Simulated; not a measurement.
# λ, α²F and ρ(T) of ZrAl2 in the C11b ordering, part 2 of 4

Question: is the lattice of ZrAl2 in the C11b ordering stable, and if so, what are its coupling constant and resistivity?

DFT PBE, scalar-relativistic, plane waves, PAW.

So far. Step 3 (Relaxation): The largest force is now 0.0011 eV/Å and the largest stress component 0.038 GPa. Step 4 (Relaxing tightly for phonons): The largest force is now 1.9e-5 eV/Å and the largest stress component 0.0041 GPa, small enough for phonons. The relaxed cell has a = 3.158, c = 11.001 Å (conventional setting).

The structure was built from a prototype and need not be the compound's stable phase.

**5. Phonons by linear response: q 2×2×2, k 6×6×6**

Before any scattering is computed, the phonons show whether the structure is a minimum.

Contents of input.yaml:

```yaml
crystal:
  lattice:
    - [3.1582127499, 0.0, 0.0]
    - [0.0, 3.1582127499, 0.0]
    - [1.579106375, 1.579106375, 5.5003574007]
  atoms:
    - { symbol: Zr, position: [0.0, 0.0, 0.0] }
    - { symbol: Al, position: [0.6763447274, 0.6763447274, 0.6473105452] }
    - { symbol: Al, position: [0.3236552726, 0.3236552726, 0.3526894548] }
kpoints:
  mp_grid: { grid: [6, 6, 6] }
hamiltonian:
  xc: pbe
scf:
  occupations: { method: methfessel_paxton, width: 0.2 }
output:
  eigenvalues: true
phonons:
  method: dfpt
  qmesh: [2, 2, 2]
  temperatures: { t_max: 1000, t_step: 50 }
  qpath:
    path:
      - [[0.0, 0.0, 0.0], [0.5, 0.5, 0.5], [0.5, 0.5, 0.75], [0.5, 0.0, 0.5], [0.0, 0.0, 0.0], [0.0, 0.0, 0.5], [0.45878921, 0.0, 0.7293946]]
      - [[0.54121079, 0.0, 0.2706054], [0.0, 0.0, 0.0]]
      - [[0.5, 0.5, 0.5], [0.54121079, 0.45878921, 0.5]]
      - [[0.45878921, 0.45878921, 0.95878921], [0.0, 0.0, 0.5]]
    npoints: 10
```

Started as:

```console
$ dft run input.yaml --threads 4 --pin off --max-ram 8192MiB --backend cpu --events-out ev --progress --plain --runs-dir out
```

Numbers of over 12 decimals in the logs are rounded to 6 here.

The log of the run:

```text
Warning: phonons: the dynamical matrix that this run interpolates holds no multipole term above the dipole-dipole one, and a site of this crystal is no centre of inversion, so its interpolated transverse optical and acoustic branches and sound speeds can stay off near Gamma, and the density of states and the thermodynamics with them. What a run solves at a wave vector of phonons.qpoints, Gamma apart, where the deck admits one, is free of this, and under fd what a larger phonons.supercell samples
[...]
Crystal: 3 atoms, lattice volume = 54.862 Å³
Basis set: ecut = 420 eV, 1079 PW (Γ), exchange–correlation on 80×80×80 points (8 copies of the dense FFT grid, shifted against one another)
Bands: 13, of which v1, the nominal top of the filled ones, is band 9 counted from 1 (8 counted from 0)
Symmetry: 16 space group operations
k-points: 30 of 216
[...]
SCF iter   1: F=—  HF=-5259.712488 eV  |F-HF|=—  |Δ(HF+E_count)|=         —  Δρ=6.45e-3  dr2=1.07e-1  ethr=1.77e-3  ⟨swp⟩=5.1  Hψ=2176  notcnv=0
[...]
SCF iter   8: F=-5259.692462 eV  HF=-5259.692462 eV  |F-HF|=2.73e-12  |Δ(HF+E_count)|=  4.73e-11  S|Δr|=    0.00e0  Δρ=1.20e-7  dr2=7.90e-12  ethr=1.00e-12  ⟨swp⟩=4.6  Hψ=1908  notcnv=0
SCF 1 converged in 8 iterations: F = -5259.692462 eV  dr2 = 7.90e-12
[...]
SCF iter   1: F=—  HF=-5259.692462 eV  |F-HF|=—  |Δ(HF+E_count)|=         —  Δρ=4.03e-7  dr2=6.38e-11  ethr=7.47e-8  ⟨swp⟩=2.9  Hψ=3308  notcnv=0
eigensolver tolerance schedule: the retry pair's looser diagonalisation over-reported the residual by 210740.93 of it (diagonalisation noise at an unbounded share of the residual, at the tolerance the schedule requests for it); recorded, not acted on — ethr = c·dr2/N_el stays at c = 1.0e-1
[...]
SCF iter   2: F=—  HF=-5259.692462 eV  |F-HF|=—  |Δ(HF+E_count)|=   2.77e-7  S|Δr|=    0.00e0  Δρ=1.94e-7  dr2=2.21e-11  ethr=1.00e-12  ⟨swp⟩=2.9  Hψ=869  notcnv=0
SCF iter   3: F=-5259.692462 eV  HF=-5259.692462 eV  |F-HF|=4.55e-12  |Δ(HF+E_count)|=  9.09e-13  S|Δr|=    0.00e0  Δρ=1.25e-7  dr2=7.35e-12  ethr=1.00e-12  ⟨swp⟩=2.5  Hψ=903  notcnv=0
SCF 2 converged in 3 iterations: F = -5259.692462 eV  dr2 = 7.35e-12
phonons: the bands overlap, so this run is a metal and interpolates without the dipole-dipole term. If the crystal is really an insulator or semiconductor, its LO-TO splitting is missing
NSCF: frozen V_eff on 30 k-points
[...]
DFPT response loops at q = (0, 0, 0) (fractional): preconditioner auto → Kerker (q_TF=auto, 2.266 Å⁻¹) (partly filled bands, converged f_vac=0.000); β = 1.00, the filter's whole step (`scf.mixing.beta` (0.50) is not read by the response loops under this deck's `scf.mixing.preconditioner`; to damp them name `kerker` or `kerker_dos`, under which they read `scf.mixing.beta`, and type it under 1.00, their step now; both keys bind the ground state too); Broyden in place of MSR1
[...]
SCF converged after 8 iterations
Stability not checked: this state was not tested for a lower state beside it, because cold or Methfessel-Paxton smearing, or corrected tetrahedra, fill the levels in a way that the test cannot read (fill_not_monotonic; see scf.lower_state_search)
Free energy (F): -5259.692462 eV
[...]
Internal energy: -5259.690068 eV  (E = F + TS)
E sigma→0 (E₀):  -5259.691864 eV
Entropy (-TS):   -0.002394 eV (-0.798 meV/atom)
Fermi energy:    10.565334 eV
Step filling:    the computed levels leave a gap of 0.0583 eV = 0.3 smearing widths at the electron count; against every level under it full and every level over it empty, smearing changes F+E_penalty+E_count by +2.186 meV and its σ→0 estimate by +2.785 meV
[...]
--- Band table (eV; the first three rows and the last of 30) ---
  k-point 0: bands = [... 5 lower, 6.5715, 6.5771, 9.5558, 12.1600, 12.1600, 12.6834, 14.9972, 15.1430]
  k-point 1: bands = [... 5 lower, 5.3383, 7.8344, 9.5344, 12.2669, 12.2669, 12.4695, 14.9995, 15.3432]
  k-point 2: bands = [... 5 lower, 4.3239, 8.8957, 9.4931, 12.0653, 12.5429, 12.5429, 14.8069, 14.8069]
  k-point 29: bands = [... 5 lower, 7.2186, 7.6005, 8.5300, 9.5502, 9.7548, 10.6631, 12.1479, 13.5908]
--- Phonons (Γ-DFPT): 4 representative perturbations + reference (Σ response iterations 12) ---
  ASR residual: 6.396e-5 → 0.000e0 eV/Å²; symmetrization residual: 7.431e-7 eV/Å²
  ASR residual per site (eV/Å²): 6.40e-5 2.20e-5 2.20e-5
  Γ frequencies (cm⁻¹): 0.00 0.00 0.00 191.38 191.38 204.45 246.44 246.44 303.21
--- Phonons (arbitrary-q DFPT): 4 irreducible q on the 2×2×2 mesh ---
  q = [0.0000, 0.0000, 0.0000] (star 1, of the zone-centre solve; hermiticity 2.53e-7, symmetrization 4.95e-11): -0.00 -0.00 0.00 191.38 191.38 204.45 246.44 246.44 303.21
  q = [0.0000, 0.0000, -0.5000] (star 1, 4 solved perturbations in 152 linear systems a pass and spin channel, the states on 46 of 216 k-point pairs; hermiticity 2.00e-6, symmetrization 9.88e-7): 100.41 106.39 106.39 155.85 155.85 189.52 251.87 251.87 289.47
  q = [0.0000, -0.5000, 0.0000] (star 4, 6 solved perturbations on 68 of 216 k-point pairs; hermiticity 3.51e-7, symmetrization 5.43e-11): 59.00 106.07 154.99 165.99 214.93 218.45 222.52 295.79 301.53
[...]
sum rule: each row above includes the acoustic sum rule's correction from the zone centre's row sums; it moved no ω² by more than (0.47 cm⁻¹)²
  mesh force constants: q→R imaginary residual 1.51e-17; ASR residual 6.396e-5 → 0.000e0 eV/Å²; symmetrization residual 8.882e-15 eV/Å²
  interpolated dispersion: 94 rows × 9 modes
  density of states and harmonic sums: on the 20×20×12 q-mesh, interpolated from the force constants of a 2×2×2 supercell (no non-analytic term)
  largest difference from the sums on the solved wave vectors: F 1.22e-1 eV, S 1.75e-4 and C_V 5.37e-5 eV/K
  zero-point energy: 0.106586 eV/cell   skipped modes (ω ≤ 0): 5, of them read as no rigid motion or as one in doubt: 2 (1.250e-3 modes/cell left out, lowest -23.31 cm⁻¹)   left out of the sums: 2.08e-4 of the cell's modes: C_V's classical limit lies that fraction below 3 k_B per atom; for a crystal, a wire or a layer, F and S can be off by more, and a phonons.interpolated_qmesh denser along its periods is the remedy for the sampling
```

It took 16 s on 4 threads of Arm Neoverse V2, shared host; peak memory 0.59 GiB; 60 s of CPU time.

In the SCF lines HF is the Harris–Foulkes energy and dr2 the Hartree energy of the density residual, in eV; the loop may stop once dr2 is under the threshold and the program's other checks hold. Hψ counts applications of the Hamiltonian.

This step gave:

| Item | Value |
| --- | --- |
| share of imaginary modes in the plain interpolation between solved wavevectors | 4.00e-4 |
| highest frequency, solved or plainly interpolated | 308.9 cm⁻¹ |

Solved on the 2×2×2 mesh alone; all other wavevectors are interpolated. The phonon branches at the labelled points (cm⁻¹):

```
     point  branch 1  branch 2  branch 3  branch 4  branch 5  branch 6  branch 7  branch 8  branch 9
         Γ         0         0         0       191       191       204       246       246       303
         X       -23        83       165       182       227       253       258       283       294
         P        46        46       183       199       199       252       259       290       290
         N        59       106       155       166       215       218       222       296       302
         Γ         0         0         0       191       191       204       246       246       303
         M       100       106       106       156       156       190       252       252       290
         S        75       103       109       200       215       217       224       294       299
jump to S0        75       103       109       200       215       217       224       294       299
         Γ         0         0         0       191       191       204       246       246       303
 jump to X       -23        83       165       182       227       253       258       283       294
         R        22        86       165       180       221       256       256       285       293
 jump to G        22        86       165       180       221       256       256       285       293
         M       100       106       106       156       156       190       252       252       290
```

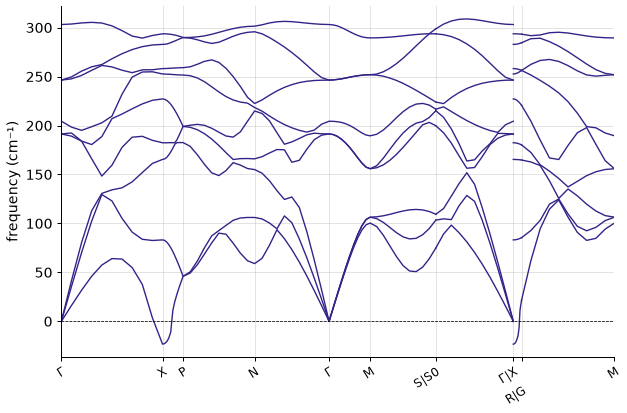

Phonon branches along the path.

Lowest modes at the softest wavevector of the mesh. The modes at q = (0.500, 0.500, 0.000) (shares of kinetic energy by element, %) (negative means imaginary):

```
mode  frequency (cm⁻¹)  Zr %  Al %
   1             -23.3    11    89
   2              83.2     0   100
   3             165.4    80    20
   4             182.4    90    10
   5             227.2    89    11
   6             252.7     0   100
```

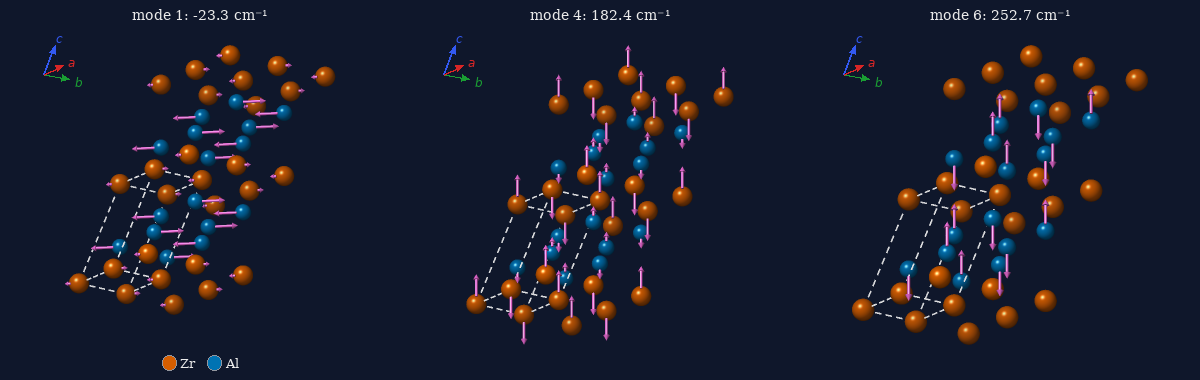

Displacement patterns of modes 1, 4 and 6 at q = (0.500, 0.500, 0.000); arrows are exaggerated. 2×2×2 cells are drawn. The axes are those of the cell as run, not the conventional ones. Some periodic images of atoms are drawn too.

Among the solved wavevectors the lowest mode, translations apart, is -23.3 cm⁻¹, imaginary.

**6. Phonons by linear response: q 2×2×2, k 8×8×8**

An imaginary mode on so few k-points may come from the sampling, so the phonons are repeated with another k mesh.

Changes to input.yaml since step 5:

```diff
@@ -10,3 +10,3 @@
 kpoints:
-  mp_grid: { grid: [6, 6, 6] }
+  mp_grid: { grid: [8, 8, 8] }
 hamiltonian:
```

The log of the run:

```text
[...]
Crystal: 3 atoms, lattice volume = 54.862 Å³
Basis set: ecut = 420 eV, 1079 PW (Γ), exchange–correlation on 80×80×80 points (8 copies of the dense FFT grid, shifted against one another)
Bands: 13, of which v1, the nominal top of the filled ones, is band 9 counted from 1 (8 counted from 0)
Symmetry: 16 space group operations
k-points: 59 of 512
[...]
SCF iter   1: F=—  HF=-5259.739925 eV  |F-HF|=—  |Δ(HF+E_count)|=         —  Δρ=4.86e-3  dr2=6.09e-2  ethr=1.77e-3  ⟨swp⟩=5.1  Hψ=4265  notcnv=0
[...]
SCF iter   8: F=-5259.729840 eV  HF=-5259.729840 eV  |F-HF|=0.00e0  |Δ(HF+E_count)|=  3.64e-12  S|Δr|=    0.00e0  Δρ=5.99e-8  dr2=1.07e-12  ethr=1.00e-12  ⟨swp⟩=5.3  Hψ=3258  notcnv=0
SCF 1 converged in 8 iterations: F = -5259.729840 eV  dr2 = 1.07e-12
[...]
SCF iter   3: F=-5259.729840 eV  HF=-5259.729840 eV  |F-HF|=3.64e-12  |Δ(HF+E_count)|=  9.09e-13  S|Δr|=    0.00e0  Δρ=1.22e-7  dr2=5.39e-12  ethr=1.00e-12  ⟨swp⟩=2.5  Hψ=1679  notcnv=0
SCF 2 converged in 3 iterations: F = -5259.729840 eV  dr2 = 5.39e-12
[...]
SCF converged after 8 iterations
[...]
Free energy (F): -5259.729840 eV
[...]
Internal energy: -5259.731833 eV  (E = F + TS)
E sigma→0 (E₀):  -5259.730338 eV
Entropy (-TS):   0.001992 eV (0.664 meV/atom)
Fermi energy:    10.620255 eV
[...]
--- Band table (eV; the first three rows and the last of 59) ---
  k-point 0: bands = [... 5 lower, 6.5500, 6.5796, 9.5019, 12.1442, 12.1442, 12.6661, 14.9380, 15.1672]
  k-point 1: bands = [... 5 lower, 5.6266, 7.5156, 9.4897, 12.2040, 12.2040, 12.5411, 14.9394, 15.2812]
  k-point 2: bands = [... 5 lower, 4.7788, 8.3930, 9.4609, 12.2579, 12.3712, 12.3712, 14.9426, 15.2467]
  k-point 58: bands = [... 5 lower, 7.3970, 7.3970, 8.4855, 9.9444, 10.0709, 10.0709, 11.9099, 14.2766]
[...]
ASR residual: 2.405e-5 → 0.000e0 eV/Å²; symmetrization residual: 4.775e-7 eV/Å²
  ASR residual per site (eV/Å²): 2.41e-5 1.68e-5 1.68e-5
  Γ frequencies (cm⁻¹): 0.00 0.00 0.00 192.50 192.50 207.78 245.77 245.77 278.00
--- Phonons (arbitrary-q DFPT): 4 irreducible q on the 2×2×2 mesh ---
[...]
interpolated dispersion: 94 rows × 9 modes
[...]
zero-point energy: 0.107398 eV/cell   skipped modes (ω ≤ 0): 3   left out of the sums: 6.94e-5 of the cell's modes: C_V's classical limit lies that fraction below 3 k_B per atom; for a crystal, a wire or a layer, F and S can be off by more, and a phonons.interpolated_qmesh denser along its periods is the remedy for the sampling
```

Run time: 30 s. Hardware: 4 threads; peak memory 0.69 GiB; 1.9 min of CPU time.

Numbers from this step:

```yaml
zero_point_energy: 0.1074 eV/cell
share_of_imaginary_modes_in_the_plain_interpolation_between_solved_wavevectors: 0
highest_frequency_solved_or_plainly_interpolated: 309.8 cm⁻¹
debye_temperature_second_moment: 384 K
```

Solved on the 2×2×2 mesh alone; all other wavevectors are interpolated. Phonon branches along the path, in cm⁻¹:

```csv
point,branch 1,branch 2,branch 3,branch 4,branch 5,branch 6,branch 7,branch 8,branch 9
Γ,0,0,0,192,192,208,246,246,278
X,58,112,168,174,222,259,263,281,292
P,82,82,174,198,198,256,265,287,287
N,60,91,157,164,214,220,224,305,306
Γ,0,0,0,192,192,208,246,246,278
M,99,99,112,156,156,204,259,259,288
S,80,95,104,202,212,217,225,302,306
jump to S0,80,95,104,202,212,217,225,302,306
Γ,0,0,0,192,192,208,246,246,278
jump to X,58,112,168,174,222,259,263,281,292
R,65,114,168,171,216,260,262,284,291
jump to G,65,114,168,171,216,260,262,284,291
M,99,99,112,156,156,204,259,259,288
```

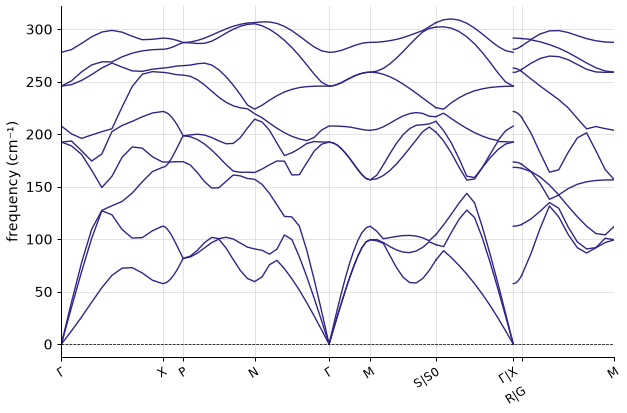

Phonon branches along the path.

Lowest modes at the softest wavevector of the mesh. Modes at q = (0.500, 0.500, 0.500), with each element's share of the kinetic energy:

```csv
mode,frequency (cm⁻¹),Zr %,Al %
1,57.7,13,87
2,112.4,0,100
3,168.4,78,22
4,173.5,91,9
5,221.6,87,13
6,258.9,0,100
```

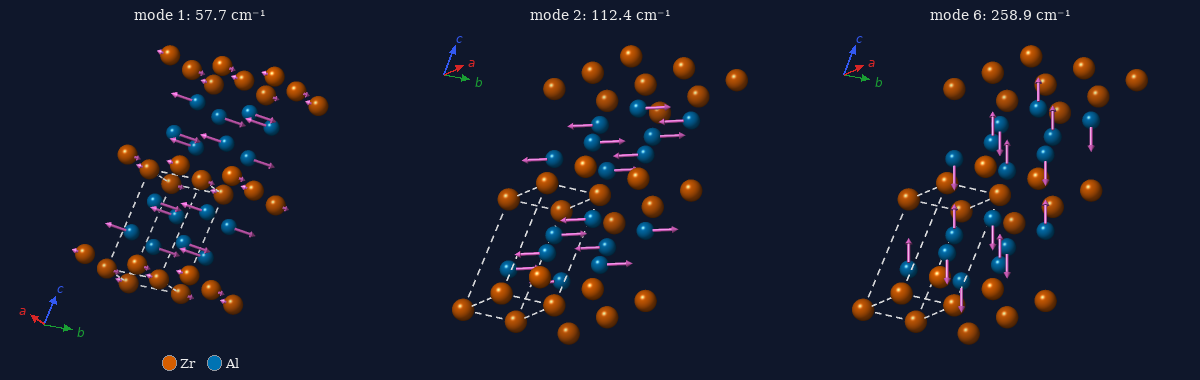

Displacement patterns of modes 1, 2 and 6 at q = (0.500, 0.500, 0.500); arrows are exaggerated. 2×2×2 cells are drawn. The axes are those of the cell as run, not the conventional ones. Some periodic images of atoms are drawn too.

Among the solved wavevectors the lowest mode, translations apart, is 57.7 cm⁻¹, so these are real on this k mesh.

(Part 2 of 4 ends here.)

[Logs are printed without paths, hosts, clocks, repeated set-up lines and the standing remarks that a program may print on its own settings, such as how far it seeks lower states.]

[Hosts, paths, dates, database ids (printed as entryN), source tags and the programs' standing remarks are cut or masked in the printed files.]
